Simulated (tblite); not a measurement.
C5H10ClSi: geometry relaxation (part 4 of 4)

The same run, continued: C5H10ClSi, multiplicity 2; GFN2-xTB geometry optimisation, gas phase (tblite 0.8.0). It belongs to a series of runs on one base structure; here: H added to sp2 C.

Geometry of the input (Å):
```
C  -2.5114  0.0668  0.1842
C  -1.2207  0.2140  -0.5564
C  -0.2636  -0.8907  -0.0928
C  0.8495  -0.0198  -0.6487
C  2.1265  -0.4446  0.0658
Cl 3.4993  0.5063  -0.5128
Si -0.0059  1.4516  0.0876
H  -3.3198  0.3348  -0.5581
H  -2.6551  -1.0182  0.3838
H  -1.2884  0.2395  -1.6374
H  -0.3177  -1.8345  -0.6520
H  -0.2796  -0.9857  1.0142
H  0.9386  0.0508  -1.7126
H  2.3000  -1.5105  -0.2003
H  2.0452  -0.3993  1.1667
H  0.0906  1.5764  1.5536
H  0.0055  2.6752  -0.6864
```

## Trajectory as extended XYZ, continued
```
17
Properties=species:S:1:pos:R:3:forces:R:3 step=64 energy=-598.17805
C    -2.5233   -0.0978    0.2273   -0.0230   0.0160   0.0160
C    -1.3904    0.0612   -0.6200    0.0120   0.0340   0.0270
C    -0.2678   -0.9797   -0.5260    0.0190   0.0050   0.0050
C     0.9760   -0.0784   -0.6430    0.0120  -0.0030   0.0130
C     2.1273   -0.4927    0.2467   -0.0680  -0.0150   0.0010
Cl    3.3939    0.7640    0.2314    0.0110  -0.0190  -0.0100
Si   -0.0108    1.4929   -0.1769    0.0030  -0.0060  -0.0140
H    -3.4325    0.4405    0.0352    0.0000   0.0030   0.0040
H    -2.4251   -0.5746    1.1851   -0.0040  -0.0120  -0.0090
H    -1.6757    0.2599   -1.6530   -0.0070  -0.0040  -0.0330
H    -0.3306   -1.7604   -1.2859   -0.0080   0.0280   0.0130
H    -0.2989   -1.4562    0.4544    0.0210  -0.0290  -0.0140
H     1.3222   -0.0411   -1.6790    0.0210  -0.0270   0.0180
H     2.5932   -1.4280   -0.0754   -0.0060   0.0730  -0.0010
H     1.7994   -0.5869    1.2828    0.0380  -0.0230   0.0070
H     0.0094    1.8358    1.2400   -0.0060  -0.0240  -0.0010
H     0.1267    2.6536   -1.0451   -0.0140   0.0020  -0.0220
17
Properties=species:S:1:pos:R:3:forces:R:3 step=66 energy=-598.17891
C    -2.5217   -0.0971    0.2325    0.0100   0.0140   0.0000
C    -1.3894    0.0641   -0.6174   -0.0110   0.0240  -0.0090
C    -0.2664   -0.9795   -0.5289   -0.0440   0.0320   0.0010
C     0.9779   -0.0790   -0.6447   -0.0310   0.0060   0.0010
C     2.1225   -0.4937    0.2497    0.0080   0.0240   0.0080
Cl    3.3872    0.7667    0.2467    0.0060  -0.0150  -0.0060
Si   -0.0084    1.4941   -0.1837   -0.0070   0.0070  -0.0010
H    -3.4329    0.4404    0.0500    0.0060   0.0160  -0.0230
H    -2.4220   -0.5811    1.1859    0.0090  -0.0230   0.0120
H    -1.6773    0.2626   -1.6515   -0.0030  -0.0140   0.0160
H    -0.3353   -1.7545   -1.2935    0.0080   0.0150   0.0130
H    -0.2972   -1.4612    0.4492    0.0240  -0.0230  -0.0260
H     1.3282   -0.0421   -1.6790    0.0230  -0.0360   0.0130
H     2.5956   -1.4230   -0.0735    0.0070   0.0180  -0.0210
H     1.7931   -0.5950    1.2835    0.0120  -0.0150   0.0340
H     0.0131    1.8395    1.2326   -0.0030  -0.0160  -0.0060
H     0.1260    2.6508   -1.0595   -0.0130  -0.0140  -0.0060
17
Properties=species:S:1:pos:R:3:forces:R:3 step=67 energy=-598.17933
C    -2.5191   -0.0962    0.2381    0.0320   0.0070  -0.0050
C    -1.3896    0.0657   -0.6168   -0.0250   0.0100  -0.0160
C    -0.2670   -0.9793   -0.5331   -0.0470   0.0270   0.0040
C     0.9781   -0.0796   -0.6461   -0.0290   0.0130  -0.0020
C     2.1184   -0.4937    0.2529    0.0450   0.0320   0.0180
Cl    3.3819    0.7695    0.2601   -0.0100  -0.0170  -0.0040
Si   -0.0073    1.4946   -0.1887   -0.0150   0.0140   0.0020
H    -3.4311    0.4411    0.0601    0.0010   0.0220  -0.0260
H    -2.4163   -0.5834    1.1897    0.0110  -0.0180   0.0050
H    -1.6821    0.2629   -1.6507    0.0010  -0.0140   0.0400
H    -0.3369   -1.7507   -1.3012    0.0070   0.0160   0.0100
H    -0.2962   -1.4671    0.4422    0.0170  -0.0110  -0.0290
H     1.3335   -0.0443   -1.6788    0.0170  -0.0350   0.0150
H     2.5977   -1.4184   -0.0723    0.0080  -0.0070  -0.0240
H     1.7868   -0.6013    1.2855    0.0040  -0.0050   0.0250
H     0.0159    1.8442    1.2268   -0.0020  -0.0150  -0.0110
H     0.1263    2.6479   -1.0694   -0.0130  -0.0170  -0.0010
17
Properties=species:S:1:pos:R:3:forces:R:3 step=69 energy=-598.18017
C    -2.5133   -0.0921    0.2489    0.0090  -0.0120   0.0120
C    -1.3906    0.0690   -0.6150   -0.0130  -0.0140  -0.0020
C    -0.2695   -0.9779   -0.5410   -0.0020  -0.0020   0.0090
C     0.9780   -0.0802   -0.6465    0.0000   0.0040   0.0040
C     2.1142   -0.4931    0.2597    0.0380   0.0050   0.0120
Cl    3.3719    0.7745    0.2813   -0.0080   0.0070   0.0030
Si   -0.0062    1.4964   -0.1960   -0.0200   0.0030  -0.0070
H    -3.4269    0.4437    0.0741    0.0010   0.0200  -0.0130
H    -2.4077   -0.5878    1.1965    0.0120   0.0030  -0.0160
H    -1.6930    0.2621   -1.6461    0.0020   0.0070   0.0210
H    -0.3396   -1.7421   -1.3158    0.0010   0.0200  -0.0120
H    -0.2950   -1.4802    0.4268   -0.0030   0.0090  -0.0030
H     1.3442   -0.0497   -1.6755   -0.0010  -0.0190   0.0070
H     2.6032   -1.4104   -0.0711   -0.0040  -0.0270  -0.0170
H     1.7784   -0.6128    1.2900    0.0000   0.0090   0.0080
H     0.0195    1.8527    1.2173   -0.0020  -0.0070  -0.0080
H     0.1252    2.6399   -1.0892   -0.0110  -0.0050   0.0030
17
Properties=species:S:1:pos:R:3:forces:R:3 step=70 energy=-598.18031
C    -2.5120   -0.0911    0.2509   -0.0120  -0.0100   0.0120
C    -1.3908    0.0691   -0.6146   -0.0010  -0.0120   0.0060
C    -0.2699   -0.9775   -0.5423    0.0090  -0.0050   0.0060
C     0.9782   -0.0801   -0.6461    0.0080  -0.0050   0.0080
C     2.1147   -0.4930    0.2609    0.0110  -0.0060   0.0050
Cl    3.3701    0.7756    0.2844   -0.0010   0.0120   0.0040
Si   -0.0065    1.4968   -0.1970   -0.0140  -0.0070  -0.0090
H    -3.4259    0.4446    0.0754    0.0100   0.0120  -0.0050
H    -2.4061   -0.5880    1.1978    0.0100   0.0050  -0.0130
H    -1.6952    0.2618   -1.6446    0.0000   0.0120   0.0020
H    -0.3402   -1.7401   -1.3186    0.0020   0.0190  -0.0170
H    -0.2950   -1.4826    0.4237   -0.0050   0.0080   0.0100
H     1.3461   -0.0509   -1.6745   -0.0030  -0.0120   0.0020
H     2.6044   -1.4101   -0.0711   -0.0090  -0.0160  -0.0090
H     1.7772   -0.6141    1.2908    0.0070   0.0080   0.0020
H     0.0195    1.8535    1.2160   -0.0020  -0.0040  -0.0060
H     0.1246    2.6380   -1.0927   -0.0110   0.0010   0.0010
17
Properties=species:S:1:pos:R:3:forces:R:3 step=72 energy=-598.18048
C    -2.5112   -0.0905    0.2533   -0.0120  -0.0030  -0.0060
C    -1.3913    0.0683   -0.6139    0.0080   0.0030   0.0080
C    -0.2697   -0.9778   -0.5437    0.0060  -0.0060   0.0000
C     0.9788   -0.0804   -0.6451    0.0070  -0.0100   0.0040
C     2.1157   -0.4934    0.2626   -0.0170  -0.0100  -0.0060
Cl    3.3677    0.7780    0.2882    0.0060   0.0070   0.0030
Si   -0.0076    1.4966   -0.1987   -0.0010  -0.0140  -0.0040
H    -3.4245    0.4462    0.0768    0.0120   0.0050   0.0050
H    -2.4035   -0.5863    1.2000    0.0030   0.0000   0.0010
H    -1.6972    0.2620   -1.6429   -0.0010   0.0080  -0.0060
H    -0.3406   -1.7366   -1.3236    0.0070   0.0110  -0.0110
H    -0.2953   -1.4861    0.4203   -0.0050   0.0040   0.0120
H     1.3479   -0.0524   -1.6731   -0.0030  -0.0060   0.0000
H     2.6054   -1.4106   -0.0712   -0.0110   0.0070   0.0050
H     1.7764   -0.6151    1.2920    0.0140   0.0010  -0.0010
H     0.0186    1.8543    1.2140   -0.0020  -0.0010  -0.0050
H     0.1234    2.6359   -1.0966   -0.0110   0.0050   0.0010
17
Properties=species:S:1:pos:R:3:forces:R:3 step=74 energy=-598.18059
C    -2.5117   -0.0912    0.2539    0.0030   0.0000  -0.0100
C    -1.3915    0.0680   -0.6132    0.0090   0.0070  -0.0040
C    -0.2696   -0.9782   -0.5439   -0.0010   0.0010  -0.0030
C     0.9792   -0.0811   -0.6444   -0.0040   0.0000  -0.0020
C     2.1155   -0.4938    0.2636   -0.0060   0.0020  -0.0040
Cl    3.3670    0.7792    0.2903    0.0010  -0.0010   0.0010
Si   -0.0083    1.4957   -0.2003    0.0060  -0.0020   0.0030
H    -3.4236    0.4478    0.0781    0.0060   0.0040   0.0070
H    -2.4025   -0.5857    1.2009   -0.0020  -0.0020   0.0050
H    -1.6977    0.2630   -1.6422   -0.0010  -0.0010   0.0000
H    -0.3404   -1.7336   -1.3269    0.0060  -0.0040  -0.0020
H    -0.2954   -1.4876    0.4196   -0.0060  -0.0010   0.0020
H     1.3488   -0.0541   -1.6722   -0.0020  -0.0040   0.0010
H     2.6053   -1.4102   -0.0715   -0.0030   0.0020   0.0070
H     1.7777   -0.6158    1.2932    0.0060  -0.0010   0.0000
H     0.0183    1.8546    1.2120   -0.0020   0.0010  -0.0010
H     0.1219    2.6353   -1.0983   -0.0110   0.0000   0.0020
17
Properties=species:S:1:pos:R:3:forces:R:3 step=75 energy=-598.18061
C    -2.5119   -0.0914    0.2536    0.0070  -0.0010  -0.0060
C    -1.3913    0.0682   -0.6132    0.0050   0.0040  -0.0050
C    -0.2697   -0.9783   -0.5438   -0.0010   0.0020  -0.0020
C     0.9792   -0.0813   -0.6443   -0.0040   0.0030  -0.0020
C     2.1154   -0.4937    0.2636    0.0010   0.0040  -0.0010
Cl    3.3672    0.7792    0.2902   -0.0010  -0.0020   0.0000
Si   -0.0082    1.4955   -0.2004    0.0040   0.0020   0.0020
H    -3.4234    0.4481    0.0782    0.0030   0.0050   0.0060
H    -2.4028   -0.5860    1.2008   -0.0020  -0.0010   0.0020
H    -1.6978    0.2632   -1.6422    0.0010  -0.0010   0.0010
H    -0.3401   -1.7333   -1.3272    0.0040  -0.0060   0.0010
H    -0.2956   -1.4875    0.4199   -0.0060  -0.0020  -0.0030
H     1.3489   -0.0546   -1.6721   -0.0020  -0.0030   0.0000
H     2.6050   -1.4100   -0.0716    0.0000  -0.0030   0.0050
H     1.7785   -0.6160    1.2934    0.0020   0.0000   0.0010
H     0.0183    1.8547    1.2117   -0.0020   0.0000   0.0000
H     0.1213    2.6354   -1.0981   -0.0110  -0.0010   0.0020
17
Properties=species:S:1:pos:R:3:forces:R:3 step=77 energy=-598.18064
C    -2.5114   -0.0916    0.2534    0.0040   0.0000   0.0040
C    -1.3908    0.0689   -0.6133   -0.0040  -0.0040  -0.0030
C    -0.2697   -0.9782   -0.5442    0.0010   0.0010   0.0000
C     0.9791   -0.0814   -0.6445    0.0030   0.0020   0.0010
C     2.1151   -0.4936    0.2636    0.0070   0.0010   0.0050
Cl    3.3672    0.7792    0.2910   -0.0030  -0.0030  -0.0020
Si   -0.0079    1.4954   -0.2006    0.0000   0.0050   0.0000
H    -3.4226    0.4490    0.0793    0.0040   0.0050   0.0040
H    -2.4029   -0.5872    1.2004    0.0000   0.0020  -0.0050
H    -1.6984    0.2635   -1.6420    0.0040   0.0010  -0.0030
H    -0.3395   -1.7334   -1.3276    0.0000  -0.0040   0.0030
H    -0.2964   -1.4871    0.4198   -0.0040  -0.0020  -0.0060
H     1.3491   -0.0556   -1.6721   -0.0010   0.0000  -0.0030
H     2.6047   -1.4098   -0.0713    0.0030  -0.0050   0.0010
H     1.7788   -0.6163    1.2936   -0.0030   0.0020   0.0000
H     0.0186    1.8551    1.2113   -0.0010   0.0000   0.0030
H     0.1199    2.6353   -1.0984   -0.0090   0.0000   0.0000
```

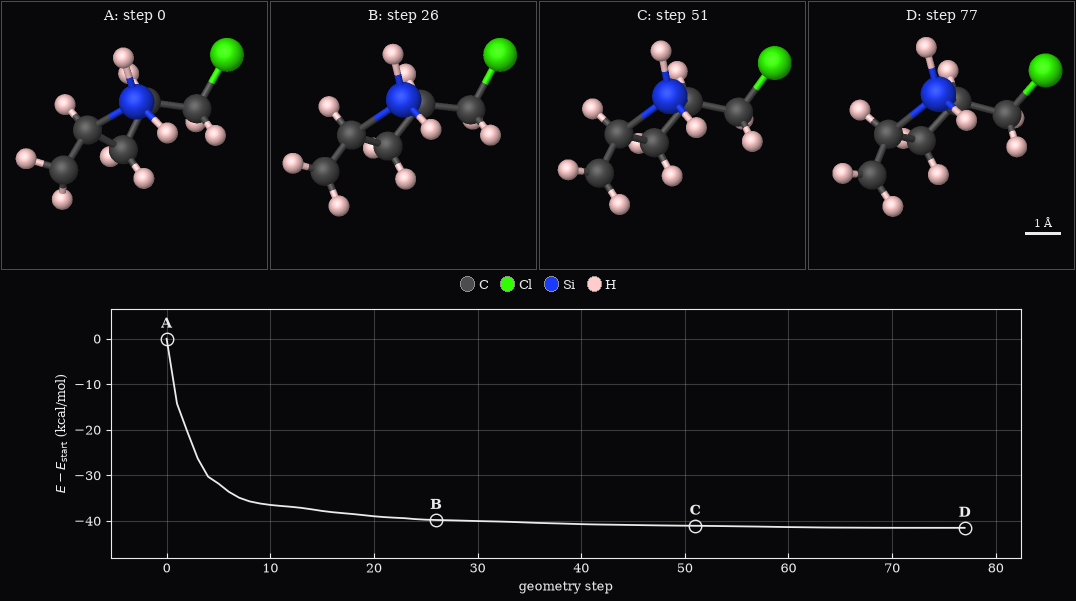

Frames of the relaxation (ball-and-stick view, seen at a tilt) above the curves, on which the letters mark them (steps are counted from 0).

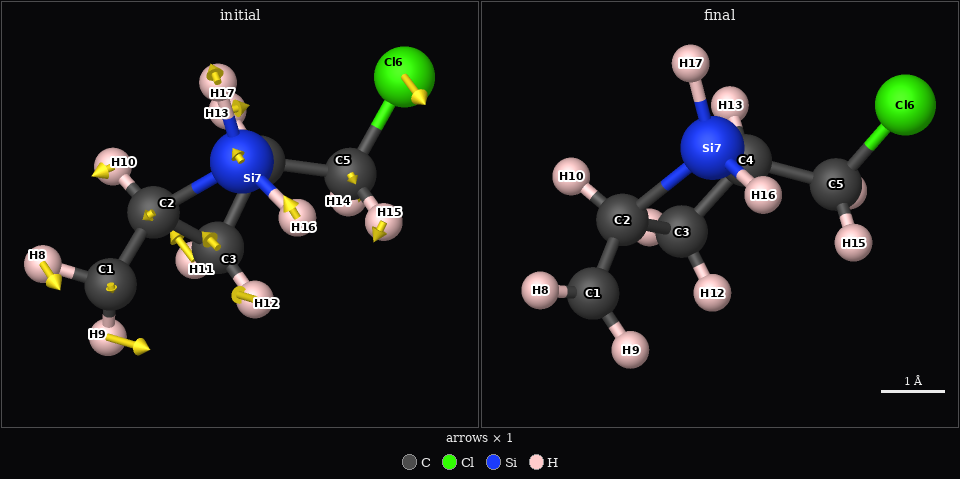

Before (left) and after (right) the relaxation, at one scale (ball-and-stick view, seen at a tilt). The yellow arrows give the displacements, at true length. The atom that moves furthest after the best rigid fit is H9 (0.96 Å). By element the largest moves are H 0.96 Å, Cl 0.85 Å, C 0.46 Å, Si 0.28 Å. Distances before and after: C2–Si7 1.850 → 2.029 Å, C1–C2 1.495 → 1.426 Å, C4–Si7 1.854 → 1.912 Å, C1–H8 1.130 → 1.074 Å. Among the angles that change: C2–C1–H8 105.6° → 120.8°, C2–C3–C4 86.2° → 101.1°, C2–C1–H9 107.2° → 120.6°. After 77 geometry steps the energy has fallen by 41.5 kcal/mol. The largest force component goes from 3.5 to 0.009 eV/Å. (Atoms are counted from 1 in the order of the input.)

## Key numbers

| quantity | value |
| --- | --- |
| outcome | converged |
| total energy | −598.1806 eV |
| wall time | 0.65 s |
| peak memory | 0.17 GiB |

Hardware: one thread of Arm Neoverse V1. The host was shared with other jobs.
